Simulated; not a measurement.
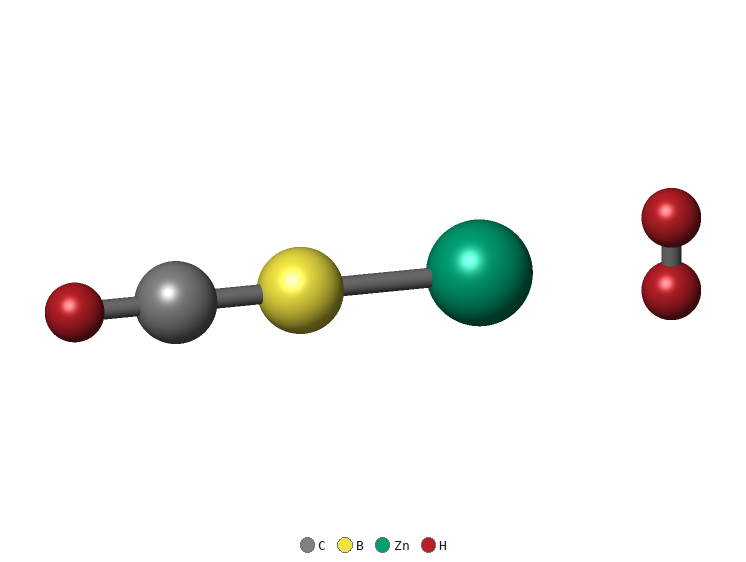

A ball-and-stick model of a molecule. Every bond is drawn as one stick, whatever its order.

The computed structure is the end point of a PBE0-D4/def2-TZVP optimisation. No frequency run is at hand to confirm it as a minimum.

Q: What is the molecular formula?

A: CH₃BZn, 6 atoms: 1 carbon, 3 hydrogen, 1 boron and 1 zinc. Judged by distances it falls into 2 fragments: CHBZn, H2.

Q: How many bonds of each kind are drawn?

A: 1 C–B, 1 B–Zn, 1 H–H, 1 C–H. Sticks follow a distance rule.

Timing: a run of the PBE0-D4/def2-TZVP calculation behind this (6 atoms in its input) took 15 s on 2 threads of Arm Neoverse V2. The host was shared with other jobs. The program was a development build.
